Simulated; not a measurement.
# The potential across 1T-PbClBr monolayer

1T-PbClBr monolayer between vacuum on both sides (PBE-D3(BJ), 18 × 18 k-points in the plane). The curve is the electrostatic potential energy of an electron, averaged over planes parallel to the surface; zero is the valence edge.

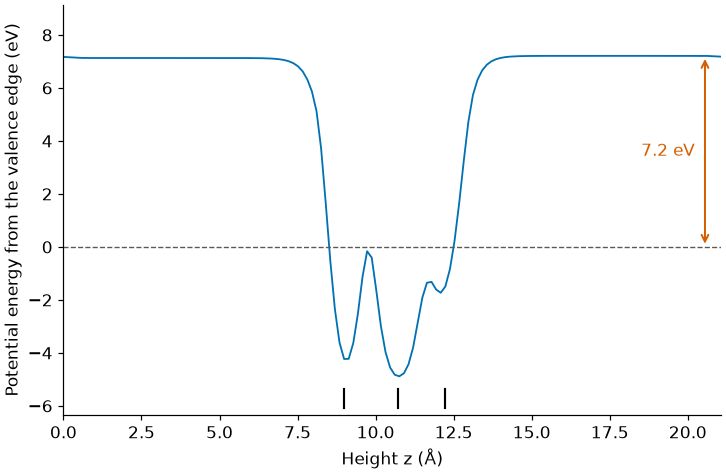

Away from the layers the potential is flat, and its height above the valence edge is the ionisation energy: 7.2 eV on the upper face and 7.1 eV on the lower one. The ticks at the foot mark the three atomic layers, 3.2 Å from the first to the last. Near the atoms the curve depends on how their cores are smoothed; only its flat parts count here. PBE puts the valence edge too high as a rule, so measured ionisation energies tend to be larger. Whether such a sheet can be made isn't tested here.

Unless a measurement is named, the values are calculated.

Cost of the run (SCF, bands and DOS, PBE-D3(BJ), PbBrCl, 3 atoms, k-mesh 18×18×1, cutoff 420 eV): 15 s of wall time on 2 threads of AMD EPYC 7R43 (Zen 3), shared host.
